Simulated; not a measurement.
# Collinear magnetic orders of free-standing triangular Fe monolayer

Aim: find out whether free-standing triangular Fe monolayer carries moments, and which collinear order costs least.

Main program and level: unnamed code; PBEsol; plane-wave spin-polarised DFT, collinear, PAW, relaxation of atoms; PAW set soft_1.

**1. Set-up**

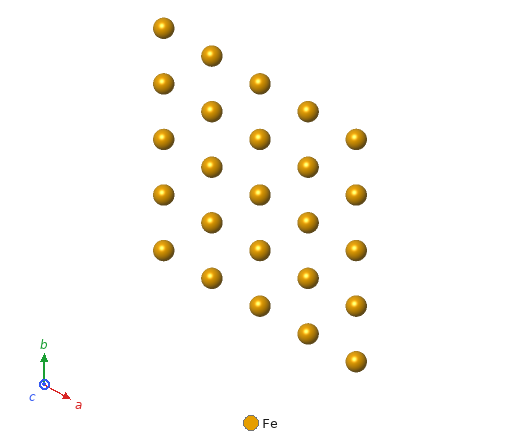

The starting structure, seen from above (iron orange). 4×4×1 cells are drawn. Some periodic images of atoms are drawn too.

The cell holds 1 atom: 1 Fe. Its edges and angles: a = 3.024 Å, b = 3.024 Å, c = 14.000 Å, α = 90.0°, β = 90.0°, γ = 120.0°. model lattice. Vacuum lies along c.

**2. A first, coarse relaxation**

Input file input.yaml:

```yaml
crystal:
  lattice:
    - [3.024, 0.0, 0.0]
    - [-1.512, 2.618861, 0.0]
    - [0.0, 0.0, 14.0]
  atoms:
    - { symbol: Fe, position: [0.0, 0.0, 0.5], spin: 2.8 }
magnetization:
  spin_polarized: true
kpoints:
  mp_grid: { grid: [12, 12, 1] }
hamiltonian:
  xc: pbesol
  pseudopotentials: { kind: paw, paw: { folder: soft_1 }, xc_functional: pbe }
scf:
  occupations: { method: fermi_dirac, width: 0.15 }
  lower_state_search: "off"
relax:
  adjacent_minimum: "off"
  f_tol: 0.05
  max_steps: 40
```

The run is started by

```console
dft run input.yaml --threads 4 --pin off --max-ram 8192MiB --backend cpu --events-out ev --progress --plain --runs-dir out
```

Numbers of over 12 decimals in the logs are rounded to 6 here.

Output:

```text
Engine: dft, aarch64-unknown-linux-gnu
Pseudopotentials: kind: paw
Pseudopotential: Fe, paw, valence charge 16, recommended cutoff 420 eV (normal), soft_1/Fe.paw
Functional definition: PBEsol
  exchange = pbesol_x
  correlation = pbesol_c
Crystal: 1 atoms, lattice volume = 110.872 Å³
Basis set: ecut = 420 eV, 2147 PW (Γ), exchange–correlation on 48×48×192 points (8 copies of the dense FFT grid, shifted against one another)
Bands: 14, of which v1, the nominal top of the filled ones, is band 8 counted from 1 (7 counted from 0)
Symmetry: 24 space group operations
Space group: P6/mmm (ITA 191), of the structure as read, at distance tolerance 4.8e-5 Å
Magnetic group: BNS 191.233 (UNI 1463), of the structure as read, at distance tolerance 4.8e-5 Å
k-points: 19 of 144
Non-local potential: Fe, projectors of the file, l = 0: 3, l = 1: 2, l = 2: 3, l = 3: 1
PAW form: soft (Blöchl's): semilocal exchange-correlation on the pseudo side does not see the compensation charge
PAW frozen core: Fe, regenerated for the run's functional, and the local potential with it (the file was generated under x = pbe(κ = 0.804, μ = 0.219515), c = pbe(β = 0.066725))
PAW one-centre angular grid: Fe, 590 points (default); XC on 64 Gauss nodes
Initial density: superposition of atomic densities (neutral atoms: chi_scale 0, normalization atom)
Starting moments: Σ|m| = 2.8 μB on 1 of 1 site
Initial wavefunctions: pseudopotential atomic-orbital guess
Functional: x = pbesol(κ = 0.804, μ = 0.123457), c = pbesol(β = 0.046)
SCF iter   1: F=—  HF=-4446.071496 eV  |F-HF|=—  |Δ(HF+E_count)|=         —  Δρ=3.05e-2 (↑3.05e-2 ↓1.88e-2)  dr2=2.21e0  dr2_m=1.90e-1  M=3.062 μB ∫|m|=3.063 μB  β_m=1.00  ethr=3.10e-3  ⟨swp⟩=5.7  Hψ=2828  notcnv=0
preconditioner: auto → LDOS  [metal: Δε(μ)=0.026 eV  Ē_g=7.074 eV  σ=0.150 eV  W_gap=0.04  n_scr=8 (ndim 8)  ℏωp=10.0 eV  f_vac=0.682  D(μ)=3.57/eV (n_scr^D=16)]
spin=Collinear: LDOS preconditioning applied to the charge; magnetization (m = ρ↑ − ρ↓) channel mixes plain (no charge-response kernel on spin).
SCF iter   2: F=—  HF=-4445.896116 eV  |F-HF|=—  |Δ(HF+E_count)|=   1.75e-1  Δρ=1.65e-2 (↑1.65e-2 ↓6.32e-3)  dr2=6.57e-1  dr2_m=6.60e-2  M=3.180 μB ∫|m|=3.200 μB  β_m=1.00  ethr=3.10e-3  ⟨swp⟩=2.3  Hψ=1217  notcnv=0  defer=2
SCF iter   3: F=—  HF=-4445.782701 eV  |F-HF|=—  |Δ(HF+E_count)|=   1.13e-1  Δρ=5.72e-3 (↑5.72e-3 ↓5.26e-3)  dr2=1.10e-1  dr2_m=1.91e-2  M=3.226 μB ∫|m|=3.260 μB  β_m=1.00  ethr=3.10e-3  ⟨swp⟩=2.3  Hψ=759  notcnv=0  defer=2
SCF iter   4: F=—  HF=-4445.804209 eV  |F-HF|=—  |Δ(HF+E_count)|=   2.15e-2  Δρ=4.09e-3 (↑2.94e-3 ↓4.09e-3)  dr2=2.65e-2  dr2_m=4.01e-3  M=3.240 μB ∫|m|=3.290 μB  β_m=1.00  ethr=6.86e-4  ⟨swp⟩=1.6  Hψ=805  notcnv=0  defer=1
SCF iter   5: F=—  HF=-4445.835299 eV  |F-HF|=—  |Δ(HF+E_count)|=   3.11e-2  Δρ=1.69e-3 (↑1.69e-3 ↓1.65e-3)  dr2=2.08e-3  dr2_m=1.80e-3  M=3.248 μB ∫|m|=3.313 μB  β_m=0.30  ethr=1.66e-4  ⟨swp⟩=2.4  Hψ=941  notcnv=0  defer=1
Mixer restart at iter 5: flushing history
spin-set hold released at iteration 5 (site moments contracting): the magnetisation degrees of freedom join the quasi-Newton model from the next iteration; the mixer history was flushed
SCF iter   6: F=—  HF=-4445.856589 eV  |F-HF|=—  |Δ(HF+E_count)|=   2.13e-2  Δρ=1.42e-3 (↑1.27e-3 ↓1.42e-3)  dr2=6.36e-4  dr2_m=1.57e-3  M=3.253 μB ∫|m|=3.322 μB  β_m=0.65  ethr=1.30e-5  ⟨swp⟩=1.9  Hψ=713  notcnv=0  defer=1
SCF iter   7: F=—  HF=-4445.879923 eV  |F-HF|=—  |Δ(HF+E_count)|=   2.33e-2  Δρ=9.46e-4 (↑9.46e-4 ↓4.63e-4)  dr2=4.39e-4  dr2_m=3.51e-4  M=3.257 μB ∫|m|=3.343 μB  β_m=0.69  ethr=3.98e-6  ⟨swp⟩=2.0  Hψ=1030  notcnv=0  defer=1
SCF iter   8: F=—  HF=-4445.880180 eV  |F-HF|=—  |Δ(HF+E_count)|=   2.56e-4  Δρ=6.68e-4 (↑5.74e-5 ↓6.68e-4)  dr2=3.92e-4  dr2_m=1.13e-4  M=3.260 μB ∫|m|=3.350 μB  β_m=0.75  ethr=2.74e-6  ⟨swp⟩=2.4  Hψ=915  notcnv=0  defer=1
SCF iter   9: F=—  HF=-4445.880206 eV  |F-HF|=—  |Δ(HF+E_count)|=   2.60e-5  Δρ=2.79e-4 (↑4.42e-5 ↓2.79e-4)  dr2=7.51e-5  dr2_m=1.55e-5  M=3.259 μB ∫|m|=3.350 μB  β_m=0.71  ethr=2.45e-6  ⟨swp⟩=1.9  Hψ=651  notcnv=0  defer=1
SCF iter  10: F=—  HF=-4445.880214 eV  |F-HF|=—  |Δ(HF+E_count)|=   8.76e-6  Δρ=6.45e-5 (↑3.35e-5 ↓6.45e-5)  dr2=7.22e-6  dr2_m=7.58e-7  M=3.258 μB ∫|m|=3.350 μB  β_m=0.86  ethr=4.69e-7  ⟨swp⟩=1.7  Hψ=622  notcnv=0  defer=1
SCF iter  11: F=—  HF=-4445.880216 eV  |F-HF|=—  |Δ(HF+E_count)|=   1.74e-6  Δρ=1.74e-5 (↑9.99e-6 ↓1.74e-5)  dr2=2.92e-7  dr2_m=8.99e-8  M=3.258 μB ∫|m|=3.350 μB  β_m=0.93  ethr=4.51e-8  ⟨swp⟩=2.4  Hψ=731  notcnv=0  defer=1
SCF iter  12: F=-4445.880216 eV  HF=-4445.880216 eV  |F-HF|=3.27e-8  |Δ(HF+E_count)|=   3.75e-7  Δρ=4.68e-6 (↑2.46e-6 ↓4.68e-6)  dr2=4.36e-8  dr2_m=2.42e-9  M=3.258 μB ∫|m|=3.349 μB  ethr=6.25e-10  ⟨swp⟩=4.6  Hψ=1697  notcnv=0
SCF 1 converged in 12 iterations: F = -4445.880216 eV  dr2 = 4.36e-8
[...]
relax step   1: F+E_penalty+E_count = -4445.88021643 eV  Δ(F+E_penalty+E_count) = +0.000e0 eV  max|allowed force component| = 0.000e0 eV/Å  Δτ_max = 0.0000 Å  (12 SCF iters, accepted)
SCF converged after 12 iterations
Magnetization: 3.2578 μB (9.6289 up, 6.3711 down)
Absolute magnetization: 3.3494 μB (∫|ρ↑−ρ↓|, with the PAW one-centre terms)
Spin contamination: 0.0749 ħ² per cell (⟨S²⟩ above its minimum at these occupations)
Per-site moments (μB) at R_I (Å): [(3.258481, 1.247400)]
Free energy (F): -4445.880216 eV
Harris-Foulkes:  -4445.880216 eV  (|F-HF|=3.27e-8)
Internal energy: -4445.674662 eV  (E = F + TS)
E sigma→0 (E₀):  -4445.777439 eV
Entropy (-TS):   -0.205555 eV (-205.555 meV/atom)
Fermi energy:    -1.571732 eV
--- Per-component energies (eV) ---
  E_band       = -534.742728
  E_kinetic    = 320.743865
  E_local      = -8212.034757  (includes V_loc(G=0)·N_el)
  E_nonlocal   = 299.275801
  E_hartree    = 3760.842706
  E_xc         = -103.459114
  E_vxc        = -133.131782  (∫ρ·V_xc dr)
  E_paw        = -1355.222433  (= ΣΔE_a)
  E_vpaw       = -331.261279  (= ΣTr[D̂ρ^β])
  E_aug_tail   = -0.000981  (compensation charges beyond the density's cutoff)
  E_ewald      = 844.001048
  E_core_change = 0.179202  (= ΣΔE_core)
  E_smearing   = -0.205555  (= −TS)
  E_closure    = 0.000000  (closes the sum)
  Σ components = -4445.880216   (vs F -4445.880216, Δ=0.00e0)
--- Forces (eV/Å), atoms counted from 1 ---
  atom   1  Fe    -0.00000000    -0.00000000     0.00000000
  max |Σ_I F_I| component: 3.23e-27 eV/Å
--- Relaxed structure (1 steps of the walk, 1 accepted, 0 SCFs on fresh bases) ---
  F+E_penalty+E_count = -4445.88021643 eV   max|allowed force component| = 0.000e0 eV/Å
  atoms:
    - { symbol: Fe, position: [0.0, 0.0, 0.500000] }
```

It took 1.1 s on 4 threads of Arm Neoverse V2, shared host; peak memory 0.35 GiB.

The forces vanish from the start, and no atom moves.

**3. Relaxation**

input.yaml, the sections that differ from step 2:

```yaml
crystal:
  lattice:
    - [3.0240001, 0.0, 0.0]
    - [-1.51200005, 2.61886091, 0.0]
    - [0.0, 0.0, 14.0]
  atoms:
    - { symbol: Fe, position: [0.0, 0.0, 0.5], spin: 2.8 }
kpoints:
  mp_grid: { grid: [16, 16, 1] }
relax:
  adjacent_minimum: "off"
  f_tol: 0.01
  max_steps: 60
# magnetization, hamiltonian, scf: as in step 2
```

Output:

```text
[...]
Crystal: 1 atoms, lattice volume = 110.872 Å³
Basis set: ecut = 420 eV, 2147 PW (Γ), exchange–correlation on 48×48×192 points (8 copies of the dense FFT grid, shifted against one another)
Bands: 14, of which v1, the nominal top of the filled ones, is band 8 counted from 1 (7 counted from 0)
[... 1 set-up line as in the run before ...]
[...]
k-points: 30 of 256
[...]
Starting moments: Σ|m| = 2.8 μB on 1 of 1 site
[...]
SCF iter   1: F=—  HF=-4446.073582 eV  |F-HF|=—  |Δ(HF+E_count)|=         —  Δρ=3.03e-2 (↑3.03e-2 ↓1.92e-2)  dr2=2.26e0  dr2_m=1.79e-1  M=3.034 μB ∫|m|=3.036 μB  β_m=1.00  ethr=3.10e-3  ⟨swp⟩=5.7  Hψ=4467  notcnv=0
[...]
SCF iter  12: F=-4445.878457 eV  HF=-4445.878457 eV  |F-HF|=3.40e-8  |Δ(HF+E_count)|=   4.04e-7  Δρ=4.85e-6 (↑2.66e-6 ↓4.85e-6)  dr2=4.58e-8  dr2_m=2.75e-9  M=3.277 μB ∫|m|=3.359 μB  ethr=6.25e-10  ⟨swp⟩=4.8  Hψ=2712  notcnv=0
SCF 1 converged in 12 iterations: F = -4445.878457 eV  dr2 = 4.58e-8
[...]
relax step   1: F+E_penalty+E_count = -4445.87845719 eV  Δ(F+E_penalty+E_count) = +0.000e0 eV  max|allowed force component| = 0.000e0 eV/Å  Δτ_max = 0.0000 Å  (12 SCF iters, accepted)
SCF converged after 12 iterations
Magnetization: 3.2767 μB (9.6384 up, 6.3616 down)
Absolute magnetization: 3.3595 μB (∫|ρ↑−ρ↓|, with the PAW one-centre terms)
[...]
Per-site moments (μB) at R_I (Å): [(3.271113, 1.247400)]
Free energy (F): -4445.878457 eV
[...]
Internal energy: -4445.671820 eV  (E = F + TS)
E sigma→0 (E₀):  -4445.775139 eV
Entropy (-TS):   -0.206637 eV (-206.637 meV/atom)
Fermi energy:    -1.575302 eV
[...]
--- Relaxed structure (1 steps of the walk, 1 accepted, 0 SCFs on fresh bases) ---
  F+E_penalty+E_count = -4445.87845719 eV   max|allowed force component| = 0.000e0 eV/Å
  atoms:
    - { symbol: Fe, position: [0.0, 0.0, 0.5] }
```

The job ended after 1.6 s (4 threads; peak memory 0.38 GiB).

The forces vanish from the start, and no atom moves.

**4. Start 1: ferro +**

The first start has every moment pointing the same way.

input.yaml, as its differences from that of step 3:

```diff
@@ -17,5 +17,6 @@
   lower_state_search: "off"
-relax:
-  adjacent_minimum: "off"
-  f_tol: 0.01
-  max_steps: 60
+checkpoint:
+  write: ground.run
+  compress: false
+  write_wavefunctions: false
+  write_every: 100000
```

Output:

```text
[...]
Crystal: 1 atoms, lattice volume = 110.872 Å³
Basis set: ecut = 420 eV, 2147 PW (Γ)
Bands: 14, of which v1, the nominal top of the filled ones, is band 8 counted from 1 (7 counted from 0)
[... 1 set-up line as in the run before ...]
[...]
k-points: 30 of 256
[...]
Starting moments: Σ|m| = 2.8 μB on 1 of 1 site
[...]
SCF iter   1: F=—  HF=-4446.073575 eV  |F-HF|=—  |Δ(HF+E_count)|=         —  Δρ=3.03e-2 (↑3.03e-2 ↓1.92e-2)  dr2=2.26e0  dr2_m=1.79e-1  M=3.034 μB ∫|m|=3.036 μB  β_m=1.00  ethr=3.10e-3  ⟨swp⟩=5.7  Hψ=4467  notcnv=0
[...]
SCF iter  12: F=-4445.878455 eV  HF=-4445.878455 eV  |F-HF|=3.45e-8  |Δ(HF+E_count)|=   3.99e-7  Δρ=4.83e-6 (↑2.76e-6 ↓4.83e-6)  dr2=4.70e-8  dr2_m=2.58e-9  M=3.277 μB ∫|m|=3.360 μB  ethr=6.25e-10  ⟨swp⟩=3.0  Hψ=1859  notcnv=0
SCF 1 converged in 12 iterations: F = -4445.878455 eV  dr2 = 4.70e-8
[...]
SCF converged after 12 iterations
Magnetization: 3.2767 μB (9.6384 up, 6.3616 down)
Absolute magnetization: 3.3595 μB (∫|ρ↑−ρ↓|, with the PAW one-centre terms)
[...]
Per-site moments (μB) at R_I (Å): [(3.271116, 1.247400)]
Free energy (F): -4445.878455 eV
[...]
Internal energy: -4445.671817 eV  (E = F + TS)
E sigma→0 (E₀):  -4445.775136 eV
Entropy (-TS):   -0.206637 eV (-206.637 meV/atom)
Fermi energy:    -1.575370 eV
[...]
```

The job ended after 1.5 s (4 threads; peak memory 0.36 GiB; 5.2 s of CPU time).

Site moment by atom:

```
atom  site moment (μB)
 Fe1              3.27
```

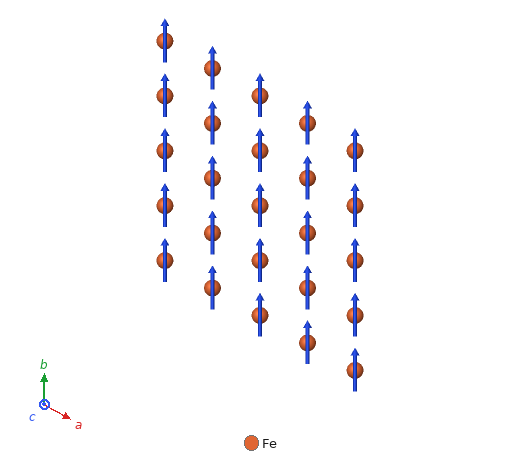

Site moment as arrows, the longest 3.27 μB. Up and down stand for the sign. Arrows give size and sign along the axis of quantisation, drawn up and down the page. 4×4×1 cells are drawn. Some periodic images of atoms are drawn too.

The run ends ferromagnetic, with moments up to 3.27 μB.

**5. Run 2 (antiferro q=(0,1/2,0) +−)**

Wavevectors q are in fractions of the reciprocal vectors of the first cell as typed.

Now an order with opposed moments, at the same cutoff and smearing.

This order needs a doubled cell of 2 atoms.

input.yaml, the sections that differ from step 4:

```yaml
crystal:
  lattice:
    - [3.0240001, 0.0, 0.0]
    - [-3.0240001, 5.23772182, 0.0]
    - [0.0, 0.0, 14.0]
  atoms:
    - { symbol: Fe, position: [0.0, 0.0, 0.5], spin: 2.8 }
    - { symbol: Fe, position: [0.0, 0.5, 0.5], spin: -2.8 }
kpoints:
  mp_grid: { grid: [16, 8, 1] }
# magnetization, hamiltonian, scf, checkpoint: as in step 4
```

Output:

```text
band count auto-derived: 24 (N_el = 32.0; filled up to band 16; 23 by the electrons, moments and atoms)
[...]
Crystal: 2 atoms, lattice volume = 221.744 Å³
Basis set: ecut = 420 eV, 4329 PW (Γ)
Bands: 24, of which v1, the nominal top of the filled ones, is band 16 counted from 1 (15 counted from 0)
Symmetry: 8 space group operations
[...]
k-points: 41 of 128
[...]
Starting moments: Σ|m| = 5.6 μB on 2 of 2 sites
Starting magnetic order: antiferromagnet; a translation exchanges its spin sublattices: spin-degenerate at every k-point
[...]
the translation (0, 0.5, 0) carries every atom to within crystal.symmetry.tolerance of an atom of its element with the starting moment reversed, but both spin channels are solved: the dense FFT box has an odd point count along it
SCF iter   1: F=—  HF=-8891.952492 eV  |F-HF|=—  |Δ(HF+E_count)|=         —  Δρ=2.52e-2 (↑2.52e-2 ↓2.52e-2)  dr2=4.55e0  dr2_m=3.32e-1  M=-0.000 μB ∫|m|=6.123 μB  β_m=1.00  ethr=3.10e-3  ⟨swp⟩=6.3  Hψ=9307  notcnv=0
[...]
SCF iter  20: F=-8891.534174 eV  HF=-8891.534174 eV  |F-HF|=4.05e-8  |Δ(HF+E_count)|=   8.56e-8  Δρ=4.34e-6 (↑2.89e-6 ↓4.34e-6)  dr2=5.80e-8  dr2_m=1.11e-8  M=-0.000 μB ∫|m|=6.852 μB  ethr=3.13e-10  ⟨swp⟩=1.0  Hψ=5087  notcnv=0
SCF 1 converged in 20 iterations: F = -8891.534174 eV  dr2 = 5.80e-8
[...]
SCF converged after 20 iterations
Magnetization: -0.0001 μB (15.9999 up, 16.0001 down)
Absolute magnetization: 6.8523 μB (∫|ρ↑−ρ↓|, with the PAW one-centre terms)
[...]
Per-site moments (μB) at R_I (Å): [(3.291208, 1.24740004125), (-3.291305, 1.24740004125)]
Free energy (F): -8891.534174 eV
[...]
Internal energy: -8891.006690 eV  (E = F + TS)
E sigma→0 (E₀):  -8891.270432 eV
Entropy (-TS):   -0.527484 eV (-263.742 meV/atom)
Fermi energy:    -1.532257 eV
[...]
```

Run time: 7.4 s. Hardware: 4 threads; peak memory 0.68 GiB; 28 s of CPU time.

Site moment by atom:

```
atom  site moment (μB)
 Fe1              3.29
 Fe2             -3.29
```

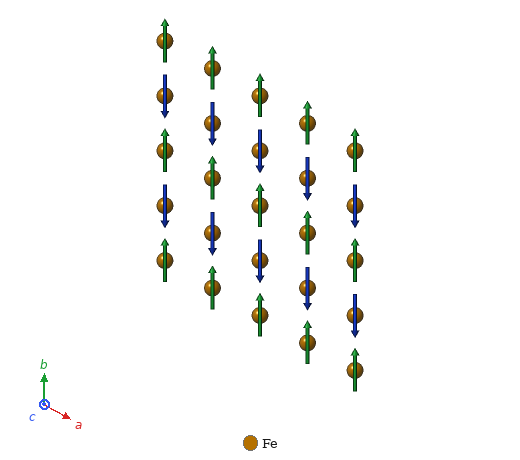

Site moment as arrows, the longest 3.29 μB. Up and down stand for the sign. Arrows give size and sign along the axis of quantisation, drawn up and down the page. The two directions have two colours. 4×2×1 cells are drawn. Some periodic images of atoms are drawn too.

The run ends antiferromagnetic, with moments up to 3.29 μB, 111 meV an atom above the first run in free energy.

**6. The states side by side**

Lowest of the starts tried; no proof of the ground state. Ranking, by row:

```
             typed order        final state  order kept  energy over the lowest (meV an atom)  energy (meV a magnetic atom)  largest moment (μB)  net moment (μB a cell)  atoms
                 ferro +      ferromagnetic         yes                                     0                             0                3.271                   3.277      1
antiferro q=(0,1/2,0) +-  antiferromagnetic         yes                                 111.4                         111.4                3.291                       0      2
```

**7. Outcome**

```
lowest state found                : ferromagnetic (typed ferro +)
largest site moment in that state : 3.27 μB
net moment a cell in that state   : 3.28 μB
next state                        : antiferromagnetic, 111 meV a magnetic atom higher
```

In words: Of the runs that finished, the ferromagnetic state from the start «ferro +» lies lowest, with moments up to 3.27 μB, 111 meV a magnetic atom below the next, an antiferromagnetic state. The moments on Fe change by no more than 1 % between the orders, so they keep their size. These are free energies at a smearing of 0.15 eV; extrapolated to zero width the step to the next state is 140 meV a magnetic atom.

**Limits.** Only free energies at a smearing of 0.15 eV are compared; with states at the Fermi level the differences shift at zero width. Only 2 distinct end states were reached, which is no proof of the ground state: further patterns and wavevectors are not in the ranking. The program's own search for lower states was off in the run that this rests on.

[Logs and program files are shortened in this print: banners, set-up blocks, solver, clock and traceback lines can be left out without a mark of their own.]

[Logs are printed without paths, hosts, clocks, repeated set-up lines and the standing remarks that a program may print on its own settings, such as how far it seeks lower states.]

[Hosts, paths, dates, database ids (printed as entryN), source tags and the programs' standing remarks are cut or masked in the printed files.]

[Where a cell is said to come from a database of computed structures, the database is the Materials Project.]
